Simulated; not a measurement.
# How bonds meet in amorphous Zn₀.₄₇Cd₀.₅₃S

Amorphous Zn₀.₄₇Cd₀.₅₃S at 4.39 g/cm³. 76 atoms were held at 2500 K as a melt, then quenched to 500 K at 5 K/ps, with the Stillinger–Weber potential of Zhou and co-workers (2013), then annealed at 900 K for 20 ps. After that the atoms were relaxed with PBE in the fixed cell. The density is an input, not a result.

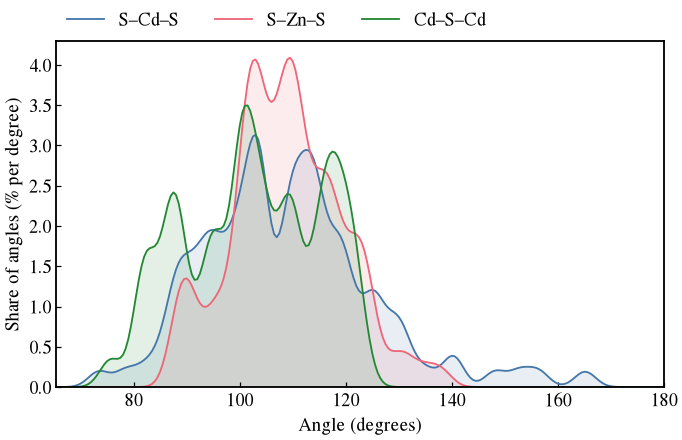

The S–Cd–S angles average 109.1° with a standard deviation of 16.3°; 11 of the 20 Cd atoms have four neighbours, 6 three, 2 five and 1 two, counted to 3.0 Å. The S–Zn–S angles average 108.9° with a standard deviation of 10.5°; nearly all Zn atoms have four neighbours. The Cd–S–Cd angles average 102.4° with a standard deviation of 12.5°. The curves are smoothed by 2°.

Values given without a source come from calculations.

Cost of the run (relaxation of atoms, PBE, Zn9Cd10S19, 76 atoms, k-mesh 1×1×1, cutoff 420 eV): 4.8 min of wall time on 4 threads of Arm Neoverse V2, shared host.
